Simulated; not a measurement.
# CH₄ClFSn with the probe Br-: a probe moved round a molecule, part 2 of 2

Aim: map the energy of CH₄ClFSn (SMILES [CH3][SnH]([F])[Cl]) with the probe Br- over two coordinates, and find its wells, ridges and stiffness.

RHF/def2-SVPD.

## (4) Plan of the scan

The probe is moved over the molecule's main plane (x and y are the axes of that plane, centred on the molecule).

The axes are (1) x of the probe's Br atom: 13 values from −5.94 Å; (2) y of the probe's Br atom: 11 values from −4.95 Å.

Nothing else is relaxed (molecule and probe rigid). Energies count from molecule and probe far apart, each relaxed in its own basis (no counterpoise correction). Points are written as (first, second).

The probe Br- moves over a plane: the molecule's main plane. The molecule is turned into the frame of its main axes, as the inputs below show.

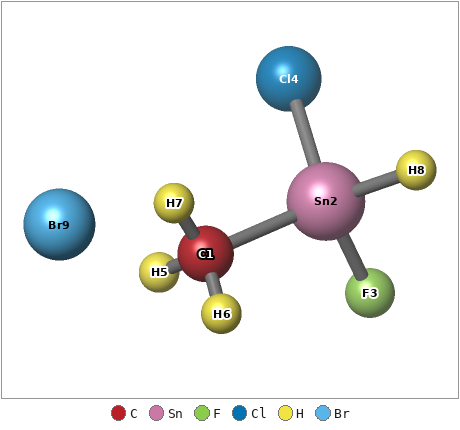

The geometry at (−2.97 Å, 3.96 Å).

Of the runs on the grid, 2 are shown in the steps below; the others differ only in the two coordinates.

## (5) The run at (−1.98 Å, 4.95 Å)

input.yaml reads:

```yaml
crystal:
  periodic: [false, false, false]
  atoms:
    - { symbol: C, position_ang: [-1.600408, 1.201045, -0.204791] }
    - { symbol: Sn, position_ang: [-0.089634, -0.065074, 0.598709] }
    - { symbol: F, position_ang: [-0.330393, -1.791493, -0.221964] }
    - { symbol: Cl, position_ang: [2.020434, 0.655522, -0.171954] }
    - { symbol: H, position_ang: [-1.517956, 1.193132, -1.290529] }
    - { symbol: H, position_ang: [-2.584625, 0.834137, 0.084272] }
    - { symbol: H, position_ang: [-1.471496, 2.21986, 0.157913] }
    - { symbol: H, position_ang: [0.046968, -0.362946, 2.260262] }
    - { symbol: Br, position_ang: [-1.98, 4.95, 0.0] }
total_charge: -1
basis:
  gaussian: { orbitals: def2-SVPD }
hamiltonian:
  xc: hf
output:
  forces: true
```

On the command line:

```bash
> dft run input.yaml --threads 1 --pin off --max-ram 2560MiB --backend cpu --events-out ev --progress --plain --runs-dir out
```

The log of the run:

```text
Warning: RAYON_NUM_THREADS=1 ignored (pool sized by the plan → 1); use --threads N
Engine: dft, aarch64-unknown-linux-gnu
Functional definition: HF
  exchange = exact_x
  correlation = 0
1803 factors; integrals over basis functions are off by at most 1.2e-3 eV
mean field evaluation 1: about -92094.3079 eV, gradient 2.9e1 eV
mean field evaluation 2: about -92094.3836 eV, gradient 2.9e1 eV
mean field evaluation 4: about -92097.1206 eV, gradient 3.3e0 eV
mean field evaluation 8: about -92097.1589 eV, gradient 3.2e-1 eV
mean field -92097.15932854 eV, -3384.5081796271 hartree, gradient 3.7e-5 eV, S^2 0.000000; 0 other end points of the search recorded, 0 dependent functions left out
the calculation of the forces begins
reference -92097.15932854 eV, -3384.5081796271 hartree; 47, 47 occupied and 128, 128 virtual orbitals, 1803 factors
Total energy: -92097.15932854 eV, -3384.5081796271 hartree
Atom 0 at    -1.600408     1.201045    -0.204791 Å, force     0.090061    -0.195755     0.065278 eV/Å
Atom 1 at    -0.089634    -0.065074     0.598709 Å, force    -0.516113     0.759031    -0.069575 eV/Å
Atom 2 at    -0.330393    -1.791493    -0.221964 Å, force     0.084942    -0.427646    -0.068228 eV/Å
Atom 3 at     2.020434     0.655522    -0.171954 Å, force     0.253765    -0.107419    -0.016684 eV/Å
Atom 4 at    -1.517956     1.193132    -1.290529 Å, force     0.022725     0.024832     0.015926 eV/Å
Atom 5 at    -2.584625     0.834137     0.084272 Å, force    -0.000245    -0.023010     0.021128 eV/Å
Atom 6 at    -1.471496     2.219860     0.157913 Å, force    -0.037248     0.069882    -0.072680 eV/Å
Atom 7 at     0.046968    -0.362946     2.260262 Å, force     0.108264    -0.126236     0.072991 eV/Å
Atom 8 at    -1.980000     4.950000     0.000000 Å, force    -0.006150     0.026322     0.051843 eV/Å
Dipole moment:     0.736993    -2.589917     0.540215 e Å
```

It took 21 s on 1 thread of Arm Neoverse N1, shared host; peak memory 0.5 GiB.

That is −0.41 eV from the zero.

## (6) Grid point (−2.97 Å, 3.96 Å)

input.yaml, as its differences from that of step 5:

```diff
@@ -11,3 +11,3 @@
     - { symbol: H, position_ang: [0.046968, -0.362946, 2.260262] }
-    - { symbol: Br, position_ang: [-1.98, 4.95, 0.0] }
+    - { symbol: Br, position_ang: [-2.97, 3.96, 0.0] }
 total_charge: -1
```

On the command line:

```bash
> dft run input.yaml --threads 1 --pin off --max-ram 2560MiB --backend cpu --events-out ev --progress --plain --runs-dir out
```

The log of the run:

```text
Warning: RAYON_NUM_THREADS=1 ignored (pool sized by the plan → 1); use --threads N
[... 4 set-up lines as earlier in the session ...]
1803 factors; integrals over basis functions are off by at most 1.2e-3 eV
mean field evaluation 1: about -92094.0608 eV, gradient 2.9e1 eV
mean field evaluation 2: about -92094.1370 eV, gradient 2.9e1 eV
mean field evaluation 4: about -92096.8320 eV, gradient 3.3e0 eV
mean field evaluation 8: about -92096.8717 eV, gradient 3.2e-1 eV
mean field -92096.87214922 eV, -3384.4976259818 hartree, gradient 3.7e-5 eV, S^2 0.000000; 0 other end points of the search recorded, 0 dependent functions left out
the calculation of the forces begins
reference -92096.87214922 eV, -3384.4976259818 hartree; 47, 47 occupied and 128, 128 virtual orbitals, 1803 factors
Total energy: -92096.87214922 eV, -3384.4976259818 hartree
Atom 0 at    -1.600408     1.201045    -0.204791 Å, force     0.538507    -0.649652     0.027748 eV/Å
Atom 1 at    -0.089634    -0.065074     0.598709 Å, force    -0.837132     0.688757    -0.092301 eV/Å
Atom 2 at    -0.330393    -1.791493    -0.221964 Å, force     0.162745    -0.558118    -0.075437 eV/Å
Atom 3 at     2.020434     0.655522    -0.171954 Å, force     0.431554    -0.046852    -0.044547 eV/Å
Atom 4 at    -1.517956     1.193132    -1.290529 Å, force     0.026378     0.013281     0.030749 eV/Å
Atom 5 at    -2.584625     0.834137     0.084272 Å, force     0.091488     0.090718     0.045448 eV/Å
Atom 6 at    -1.471496     2.219860     0.157913 Å, force     0.013311    -0.420189    -0.072317 eV/Å
Atom 7 at     0.046968    -0.362946     2.260262 Å, force     0.182081    -0.152210     0.119660 eV/Å
Atom 8 at    -2.970000     3.960000     0.000000 Å, force    -0.608932     1.034267     0.060998 eV/Å
Dipole moment:     1.252864    -1.863393     0.524167 e Å
```

Run time: 19 s. Hardware: 1 thread of Arm Neoverse N1, shared host; peak memory 0.5 GiB.

Energy on the map's scale: −0.12 eV.

## (7) Energy over the grid

113 points were computed, and 30 have no value (skipped by design, atoms too close, or no result). Energies in eV, from molecule and probe far apart, each relaxed in its own basis (no counterpoise correction):

| y of the probe's Br atom (Å) ↓, x of the probe's Br atom (Å) → | −5.94 | −4.95 | −3.96 | −2.97 | −1.98 | −0.99 | 0.00 | 0.99 | 1.98 | 2.97 | 3.96 | 4.95 | 5.94 |
| --- | --- | --- | --- | --- | --- | --- | --- | --- | --- | --- | --- | --- | --- |
| 4.95 | −0.23 | −0.28 | −0.35 | −0.40 | −0.41 | −0.40 | −0.34 | −0.22 | −0.10 | −0.02 | 0.02 | 0.04 | 0.05 |
| 3.96 | −0.27 | −0.35 | −0.39 | −0.12 | 0.74 | 0.72 | −0.09 | −0.12 | 0.11 | 0.14 | 0.09 | 0.07 | 0.07 |
| 2.97 | −0.32 | −0.40 | −0.03 | 3.64 | – | – | 3.36 | 1.97 | 3.44 | 1.97 | 0.48 | 0.14 | 0.10 |
| 1.98 | −0.36 | −0.37 | 1.74 | 18.94 | – | – | 17.69 | – | – | – | 2.60 | 0.32 | 0.13 |
| 0.99 | −0.37 | −0.31 | 4.16 | – | – | – | – | – | – | – | 6.65 | 0.60 | 0.17 |
| 0.00 | −0.34 | −0.38 | 1.72 | – | – | – | – | – | – | – | 6.06 | 0.61 | 0.19 |
| −0.99 | −0.27 | −0.36 | −0.13 | 1.77 | 10.70 | – | – | – | – | 9.93 | 2.02 | 0.38 | 0.19 |
| −1.98 | −0.18 | −0.23 | −0.23 | 0.34 | 8.00 | – | – | – | 3.15 | 1.25 | 0.49 | 0.25 | 0.18 |
| −2.97 | −0.10 | −0.10 | −0.06 | 0.26 | 3.15 | – | – | 6.40 | 0.99 | 0.37 | 0.26 | 0.21 | 0.17 |
| −3.96 | −0.04 | −0.02 | 0.04 | 0.19 | 0.67 | 1.86 | 2.27 | 1.10 | 0.45 | 0.28 | 0.22 | 0.19 | 0.16 |
| −4.95 | −0.01 | 0.02 | 0.07 | 0.16 | 0.28 | 0.42 | 0.47 | 0.40 | 0.30 | 0.24 | 0.20 | 0.17 | 0.14 |

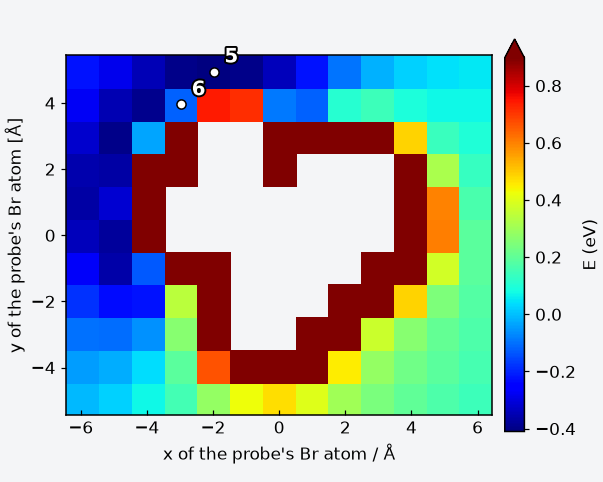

The map; numbers mark the steps of this session that print a point's run. Drawn: one coloured cell a grid point, one colour for all values above the top of the scale, blanks where no value was computed.

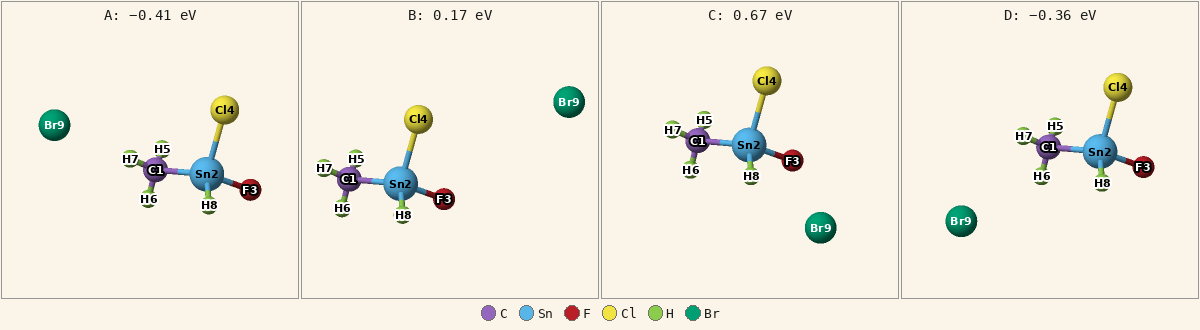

Structures on the grid, at one scale: A at (−1.98 Å, 4.95 Å); B at (5.94 Å, −2.97 Å); C at (−1.98 Å, −3.96 Å); D at (−5.94 Å, 1.98 Å).

On the same grid, largest force on an atom (eV/Å):

```
y of the probe's Br atom (Å) ↓, x of the probe's Br atom (Å) →  −5.94  −4.95  −3.96  −2.97  −1.98  −0.99  0.00  0.99  1.98  2.97  3.96  4.95  5.94
                                                          4.95    0.5    0.6    0.7    0.8    0.9    1.0   1.0   1.0   1.0   0.9   0.8   0.7   0.6
                                                          3.96    0.6    0.7    0.9    1.2    4.0    3.9   1.4   1.4   1.3   1.3   1.1   0.9   0.7
                                                          2.97    0.7    0.9    1.4   11.4      –      –   9.9   6.0   9.5   5.3   1.6   1.2   0.9
                                                          1.98    0.8    1.0    6.6   39.8      –      –  31.8     –     –     –   6.7   1.4   1.0
                                                          0.99    0.8    1.2   14.3      –      –      –     –     –     –     –  15.8   1.7   1.1
                                                          0.00    0.9    1.2    7.1      –      –      –     –     –     –     –  14.1   1.7   1.0
                                                         −0.99    0.8    1.2    1.7    5.9   22.9      –     –     –     –  19.0   5.0   1.3   0.9
                                                         −1.98    0.8    1.1    1.6    2.4   18.3      –     –     –   6.3   3.1   1.3   1.0   0.8
                                                         −2.97    0.7    1.0    1.3    1.8    8.8      –     –  14.4   2.6   1.4   1.0   0.8   0.6
                                                         −3.96    0.6    0.8    1.1    1.4    2.1    4.9   5.8   2.9   1.4   1.1   0.8   0.7   0.5
                                                         −4.95    0.6    0.7    0.9    1.1    1.2    1.3   1.3   1.2   1.0   0.8   0.7   0.5   0.4
```

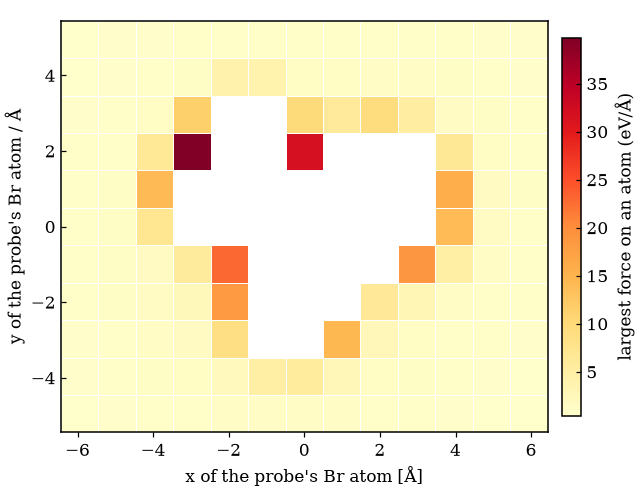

The largest force on an atom over the grid. The picture shows one coloured cell a grid point, blanks where no value was computed.

## (8) What came out

This closing draws on all 2 parts.

```
                                            quantity                                                                           value
                                        lowest point                             (−1.98 Å, 4.95 Å) [nearest 1 H at 2.78 Å], −0.41 eV
highest computed point (blank points may lie higher)                                    (−2.97 Å, 1.98 Å), 19.35 eV above the lowest
                     largest force on an atom (eV/Å)  0.4 at (5.94 Å, −4.95 Å) to 39.8 at (−2.97 Å, 1.98 Å); 0.9 at the lowest point
                             time for the whole task                                                 46 min on 1 thread, shared host
```

The lowest computed point is at (−1.98 Å, 4.95 Å) [nearest 1 H at 2.78 Å], −0.41 eV from molecule and probe far apart, each relaxed in its own basis (no counterpoise correction). It lies at the edge of the scanned range, so the true minimum may lie outside. The grid is coarse, so the lowest point of the scanned range may lie between grid points; coordinates that were held can hide deeper minima. The highest computed point, (−2.97 Å, 1.98 Å) [nearest 1 H at 1.21 Å], lies 19.35 eV above the lowest. Between some neighbouring points the energy changes steeply, from close contacts of the rigid frames or a change of state; the map doesn't tell which. No counterpoise correction was made, so wells between separate parts tend to come out somewhat too deep.
